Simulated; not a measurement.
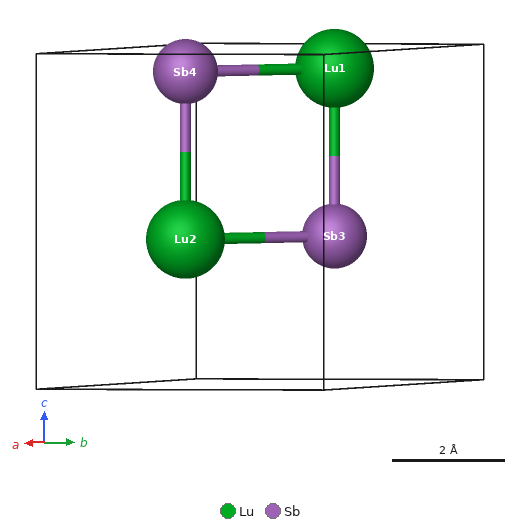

The input geometry (ball-and-stick view of the cell of the calculation, seen at an oblique angle; atoms are numbered from 1 in the order of the input). An atom can appear more than once, as a periodic image.

Run report: LuSb, single-point calculation

System: LuSb (P6₃/mmc, 4 atoms in the cell).
Method: DFT, PBEsol, plane waves, PAW, no spin polarisation.

The structure was built on a prototype by a generator. The geometry comes from this level: r2SCAN. It belongs to a series of runs on one base structure; here: basis.ecutwfc = 200. Figures and captions count atoms from 1; the log counts them from 0 in places.

The input:
```yaml
crystal:
  lattice:
    - [5.1589793404, 0.0, 0.0]
    - [-2.5794896702, 4.4678071664, 0.0]
    - [0.0, 0.0, 6.0161764338]
  atoms:
    - { symbol: Lu, position: [0.3333333333, 0.6666666667, -0.0625] }
    - { symbol: Lu, position: [0.6666666667, 0.3333333333, 0.4375] }
    - { symbol: Sb, position: [0.3333333333, 0.6666666667, 0.4375] }
    - { symbol: Sb, position: [0.6666666667, 0.3333333333, 0.9375] }
kpoints:
  mp_grid: { grid: [6, 6, 4] }
hamiltonian:
  xc: pbesol
scf:
  occupations: { method: fermi_dirac, width: 0.02 }
  n_extra_bands: 5
output:
  forces: true
  stress: true
  eigenvalues: true
basis:
  ecutwfc: 200
```

Hardware: 4 threads of Arm Neoverse N1, 112 GiB of memory available, shared host.

Launched with:
```bash
dft run input.yaml --threads 4 --pin off --max-ram 3686MiB --backend cpu --events-out ev --progress --plain --runs-dir out
```

The program's output:
```
Warning: basis.ecutwfc = 200 eV is below the records' recommended 420 eV, and the density's cutoff is lower with it unless basis.ecutrho_ratio is high enough to keep the records' density cutoff: compare with a run at a higher cutoff
scf.n_extra_bands = 5 over 40 filled bands (N_el = 80.0): the run solves 45 bands
Engine: dft, aarch64-unknown-linux-gnu
Pseudopotentials: kind: paw
Pseudopotential: Lu, paw, valence charge 25, recommended cutoff 420 eV (normal), Lu.paw
Pseudopotential: Sb, paw, valence charge 15, recommended cutoff 420 eV (normal), Sb.paw
Functional definition: PBEsol
  exchange = pbesol_x
  correlation = pbesol_c
Crystal: 4 atoms, lattice volume = 138.669 Å³
Basis set: ecut = 200 eV, 859 PW (Γ), exchange–correlation on 48×48×60 points (8 copies of the dense FFT grid, shifted against one another)
Bands: 45, of which v1, the nominal top of the filled ones, is band 40 counted from 1 (39 counted from 0)
Symmetry: 24 space group operations
Space group: P63/mmc (ITA 194), of the structure as read, at distance tolerance 5.2e-5 Å
k-points: 21 of 144
Non-local potential: Lu, projectors of the file, l = 0: 3, l = 1: 2, l = 2: 2, l = 3: 3
Non-local potential: Sb, projectors of the file, l = 0: 2, l = 1: 2, l = 2: 2, l = 3: 2
PAW form: soft (Blöchl's): semilocal exchange-correlation on the pseudo side does not see the compensation charge
PAW frozen core: Lu, regenerated for the run's functional, and the local potential with it (the file was generated under x = pbe(κ = 0.804, μ = 0.2195149727645171), c = pbe(β = 0.06672455060314922))
PAW frozen core: Sb, regenerated for the run's functional, and the local potential with it (the file was generated under x = pbe(κ = 0.804, μ = 0.2195149727645171), c = pbe(β = 0.06672455060314922))
PAW one-centre angular grid: Lu, 590 points (default); XC on 64 Gauss nodes
PAW one-centre angular grid: Sb, 590 points (default); XC on 64 Gauss nodes
Initial density: superposition of atomic densities (neutral atoms: chi_scale 0, normalization atom), corrected by the library's trained network
Initial wavefunctions: pseudopotential atomic-orbital guess
Functional: x = pbesol(κ = 0.804, μ = 0.12345679012345678), c = pbesol(β = 0.046)
SCF iter   1: F=—  HF=-42013.847742 eV  |F-HF|=—  |Δ(HF+E_count)|=         —  Δρ=6.27e-2  dr2=2.69e0  ethr=1.77e-3  ⟨swp⟩=6.1  Hψ=3114  notcnv=0
preconditioner: auto → Resta (q_TF=auto, 2.489 Å⁻¹)  ε∞=3.9  [insulator: Δε(μ)=0.240 eV  Ē_g=16.194 eV  σ=0.020 eV  W_gap=0.84  n_scr=28 (ndim 8)  ℏωp=27.5 eV  f_vac=0.162  D(μ)=0.59/eV (n_scr^D=0)  ε∞_Penn≈3.9]
SCF iter   2: F=—  HF=-42006.153823 eV  |F-HF|=—  |Δ(HF+E_count)|=    7.69e0  Δρ=2.68e-2  dr2=6.51e-1  ethr=1.77e-3  ⟨swp⟩=3.0  Hψ=2611  notcnv=0  defer=16
SCF iter   3: F=—  HF=-42005.690468 eV  |F-HF|=—  |Δ(HF+E_count)|=   4.63e-1  Δρ=1.21e-2  dr2=1.45e-1  ethr=8.14e-4  ⟨swp⟩=2.1  Hψ=2067  notcnv=0  defer=16
SCF iter   4: F=—  HF=-42005.611881 eV  |F-HF|=—  |Δ(HF+E_count)|=   7.86e-2  Δρ=1.68e-3  dr2=3.40e-3  ethr=1.81e-4  ⟨swp⟩=2.3  Hψ=1321  notcnv=0  defer=17
SCF iter   5: F=—  HF=-42005.610963 eV  |F-HF|=—  |Δ(HF+E_count)|=   9.18e-4  Δρ=4.05e-4  dr2=2.39e-4  ethr=4.26e-6  ⟨swp⟩=2.0  Hψ=1856  notcnv=0  defer=17
SCF iter   6: F=—  HF=-42005.611148 eV  |F-HF|=—  |Δ(HF+E_count)|=   1.86e-4  Δρ=1.12e-4  dr2=2.36e-5  ethr=2.98e-7  ⟨swp⟩=2.0  Hψ=1768  notcnv=0  defer=17
SCF iter   7: F=—  HF=-42005.611162 eV  |F-HF|=—  |Δ(HF+E_count)|=   1.34e-5  Δρ=1.73e-5  dr2=1.31e-6  ethr=2.95e-8  ⟨swp⟩=2.0  Hψ=1390  notcnv=0  defer=17
SCF iter   8: F=-42005.611163 eV  HF=-42005.611163 eV  |F-HF|=3.50e-8  |Δ(HF+E_count)|=   8.85e-7  Δρ=5.25e-6  dr2=6.58e-8  ethr=1.25e-10  ⟨swp⟩=7.5  Hψ=4158  notcnv=0
SCF 1 converged in 8 iterations: F = -42005.611163 eV  dr2 = 6.58e-8
  greatest PAW one-centre occupation: 1.069 electrons in one spin orbital (limit 2), on the Sb atom at site 3 (counted from 0), in its partial waves of l = 2
```

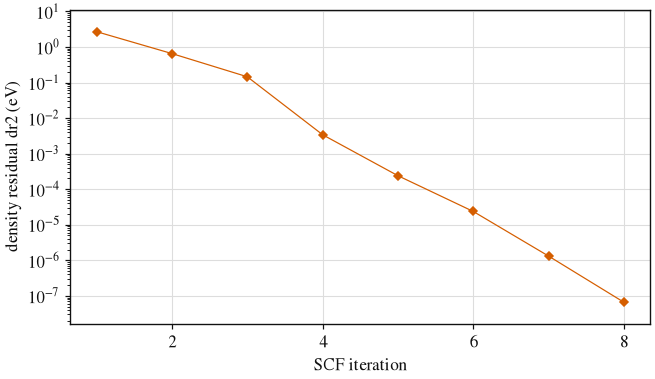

Convergence of the self-consistent field: density residual dr2 against the SCF iteration. The residual falls at every step.

```
SCF converged after 8 iterations
Free energy (F): -42005.611163 eV
Harris-Foulkes:  -42005.611163 eV  (|F-HF|=3.50e-8)
Internal energy: -42005.610670 eV  (E = F + TS)
E sigma→0 (E₀):  -42005.610916 eV
Entropy (-TS):   -0.000493 eV (-0.123 meV/atom)
Fermi energy:    9.180402 eV
--- Per-component energies (eV) ---
  E_band       = -830.166424
  E_kinetic    = 1335.155914
  E_local      = -19446.496710  (includes V_loc(G=0)·N_el)
  E_nonlocal   = 2081.583310
  E_hartree    = 8354.568895
  E_xc         = -718.863934
  E_vxc        = -721.579293  (∫ρ·V_xc dr)
  E_paw        = -23721.938586  (= ΣΔE_a)
  E_vpaw       = -787.969619  (= ΣTr[D̂ρ^β])
  E_aug_tail   = 0.002997  (compensation charges beyond the density's cutoff)
  E_ewald      = -9892.670605
  E_core_change = 3.048049  (= ΣΔE_core)
  E_smearing   = -0.000493  (= −TS)
  E_closure    = -0.000000  (closes the sum)
  Σ components = -42005.611163   (vs F -42005.611163, Δ=0.00e0)
--- Forces (eV/Å), atoms counted from 1 ---
  atom   1  Lu    -0.00000000    -0.00000000     0.00000000
  atom   2  Lu    -0.00000000     0.00000000     0.00000000
  atom   3  Sb    -0.00000000    -0.00000000     0.00000000
  atom   4  Sb    -0.00000000     0.00000000     0.00000000
  max |Σ_I F_I| component: 3.70e-17 eV/Å
--- Stress (GPa, compression-positive) ---
       -0.964855       0.000000       0.000000
       -0.000000      -0.964855       0.000000
        0.000000       0.000000      -0.935533
  P = ⅓ Tr σ = -0.9551 GPa (-9.551 kbar)
--- Band table (eV; the first three rows and the last of 21) ---
  k-point 0: bands = ["-49.3342", "-49.3286", "-20.1233", "-20.1233", "-20.1000", "-20.1000", "-20.0286", "-20.0286", "-19.8499", "-19.7592", "-19.7395", "-19.7395", "-19.1417", "-19.1417", "-19.1255", "-19.1255", "-19.1252", "-19.0791", "-3.1078", "-3.0714", "-3.0714", "-3.0459", "-2.9320", "-2.8929", "-2.8929", "-2.8873", "-2.8733", "-2.8733", "-2.8561", "-2.8465", "-2.7880", "-2.7880", "-0.9128", "0.4077", "6.3878", "7.0939", "7.0939", "7.6796", "7.6796", "10.0430", "10.2306", "10.2306", "10.6331", "10.7105", "11.9080"]
  k-point 1: bands = ["-49.3496", "-49.3326", "-20.1951", "-20.1316", "-20.0997", "-20.0997", "-20.0749", "-20.0749", "-20.0607", "-20.0607", "-19.9012", "-19.9012", "-19.1304", "-19.1153", "-19.1153", "-19.1128", "-19.1061", "-19.1061", "-3.0589", "-3.0346", "-3.0229", "-3.0229", "-3.0153", "-3.0020", "-3.0020", "-2.9449", "-2.9220", "-2.9220", "-2.8837", "-2.8837", "-2.8606", "-2.7979", "-0.6856", "0.2906", "6.1157", "7.0943", "7.0943", "7.4483", "7.4483", "8.0509", "10.7503", "10.7503", "10.9120", "11.4413", "12.3463"]
  k-point 2: bands = ["-49.3543", "-49.3543", "-20.2694", "-20.2694", "-20.2222", "-20.2222", "-20.2222", "-20.2222", "-20.0719", "-20.0719", "-20.0719", "-20.0719", "-19.1667", "-19.1667", "-19.1667", "-19.1667", "-19.1092", "-19.1092", "-3.0882", "-3.0882", "-3.0706", "-3.0706", "-3.0706", "-3.0706", "-3.0437", "-3.0437", "-2.9316", "-2.9316", "-2.9316", "-2.9316", "-2.8850", "-2.8850", "-0.1384", "-0.1384", "6.4446", "6.4446", "7.1537", "7.1537", "7.1537", "7.1537", "11.4639", "11.4639", "11.8015", "11.8015", "11.8015"]
  k-point 20: bands = ["-49.3503", "-49.3503", "-20.3613", "-20.3613", "-20.2654", "-20.2654", "-20.1849", "-20.1849", "-20.0314", "-20.0314", "-19.9821", "-19.9821", "-19.2313", "-19.2313", "-19.1911", "-19.1911", "-19.0630", "-19.0630", "-3.1124", "-3.1124", "-3.0585", "-3.0585", "-3.0380", "-3.0380", "-3.0275", "-3.0275", "-2.9794", "-2.9794", "-2.9582", "-2.9582", "-2.9307", "-2.9307", "0.3138", "0.3138", "5.1016", "5.1016", "6.9799", "6.9799", "7.9662", "7.9662", "10.4931", "10.4931", "12.0660", "12.0660", "12.1521"]
```

Key numbers:

| quantity | value |
| --- | --- |
| outcome | converged |
| space group (tolerance 0.01 Å) | P6₃/mmc (194) |
| electrons treated | 80 |
| free energy | −42005.6112 eV |
| Fermi energy | 9.180 eV |
| band gap | none (metallic) |
| pressure | −0.96 GPa |
| largest force (length of the vector) | under 0.001 eV/Å |
| wall time | 1.9 s (CPU time 5.8 s) |
| peak memory | 0.37 GiB |

Notes:

Settings chosen away from the usual ones: basis.ecutwfc = 200. Warnings of the run: the cutoff is below the recommended one.
